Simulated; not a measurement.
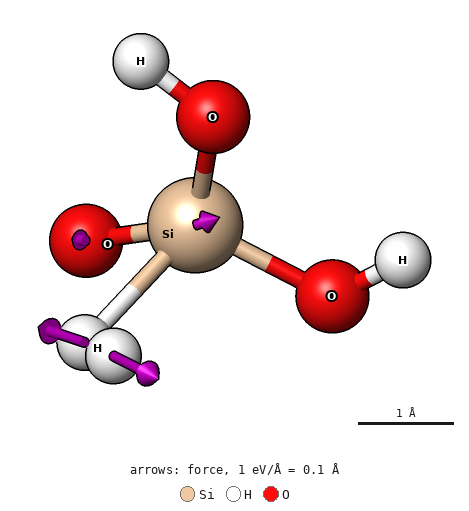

Starting geometry of SiH₄O₃ (started from a transition state, displaced along its imaginary mode) with the computed forces as purple arrows. Style: ball-and-stick. Shown at a tilt.

All numbers below come from RKS PBE0-D4/def2-TZVP.

Input
```yaml
crystal:
  periodic: [false, false, false]
  atoms:
    - {symbol: Si, position_ang: [-0.444005, -0.142060, -0.107003]}
    - {symbol: H, position_ang: [1.424559, -0.787566, -0.406886]}
    - {symbol: O, position_ang: [-0.882287, -1.540981, -0.294866]}
    - {symbol: H, position_ang: [0.998223, -1.209776, -0.426297]}
    - {symbol: O, position_ang: [-0.370672, 1.039317, -1.226191]}
    - {symbol: O, position_ang: [-0.146508, 0.628829, 1.312581]}
    - {symbol: H, position_ang: [-0.338107, 1.952398, -0.937026]}
    - {symbol: H, position_ang: [-0.241303, 0.059740, 2.085787]}
basis:
  gaussian: {orbitals: def2-TZVP}
hamiltonian: {xc: pbe0, dispersion: d4}
relax: {f_tol: 0.005, max_steps: 200}
```

Run as
```bash
dft run in.yaml --threads 2 --pin off --events-out ev --progress --plain --max-ram 4352MiB
```

Is this structure relaxed? If not, where do the atoms go?

It isn't relaxed: the largest force vector, on H2, is 9.92 eV/Å. The final displacements have little in common with the starting forces (cosine between the two patterns 0.22). Over 10 accepted moves (12 points after the start) the energy falls by 94.3 kJ/mol. Largest force component: 7.2 eV/Å at the start, 0.0034 eV/Å at the end. The line search rejected the trial steps at points 7, 11 of the run, counted from 0. The largest moves after the best rigid fit, 0.41 Å, are those of O3 and H4. Largest moves by element: O 0.41 Å, H 0.41 Å, Si 0.26 Å. Among the contacts that change: Si1–H4 1.823 → 2.457 Å, Si1–H2 2.000 → 2.611 Å, H2–H4 0.600 → 0.753 Å, Si1–O3 1.478 → 1.510 Å. Bond angles that change, for instance: Si1–O5–H7 119.0° → 116.8°.

Cost: the PBE0-D4/def2-TZVP run behind this (8 atoms in its input) needed 36 s (wall time) on 2 threads of Intel Xeon Platinum 8259CL. The host was shared with other jobs. The program was a development build.
